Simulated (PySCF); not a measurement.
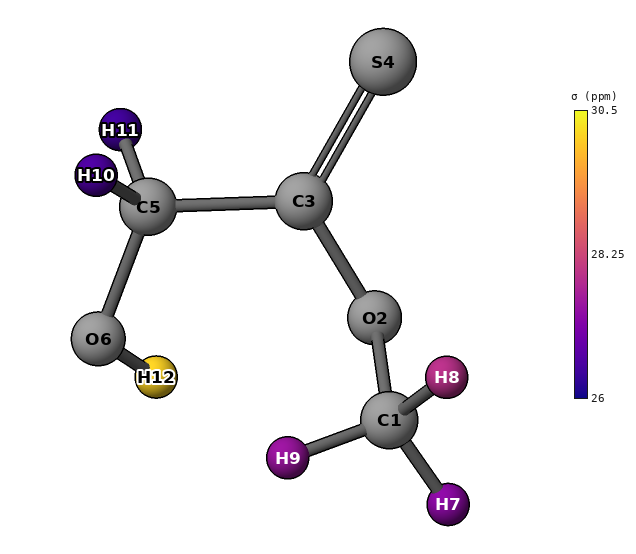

Atoms are coloured by their isotropic NMR shieldings (H only, the others grey). Geometry: an image of a reaction path computed with GFN2-xTB, not a minimum. Method: GIAO PBE0/pcSseg-1 NMR shielding, non-relativistic, gas phase (PySCF 2.14.0).

> Which H atom is the most shielded (lowest chemical shift)?

H12 (30.09 ppm).

> Which H atom is the least shielded (highest chemical shift)?

H11 (26.47 ppm).

> How wide is the range of H shifts?

3.62 ppm.

List the isotropic NMR shieldings of the H atoms.

```json
{"atom": "H7", "σ (ppm)": "27.31"}
{"atom": "H8", "σ (ppm)": "27.93"}
{"atom": "H9", "σ (ppm)": "27.48"}
{"atom": "H10", "σ (ppm)": "26.60"}
{"atom": "H11", "σ (ppm)": "26.47"}
{"atom": "H12", "σ (ppm)": "30.09"}
```

Run time: the PBE0/pcSseg-1 NMR shielding run behind this (12 atoms in its input) needed 31 s of wall time on one thread of Intel Xeon at 2.5 GHz, with a peak memory of 0.71 GiB. The host was shared with other jobs.
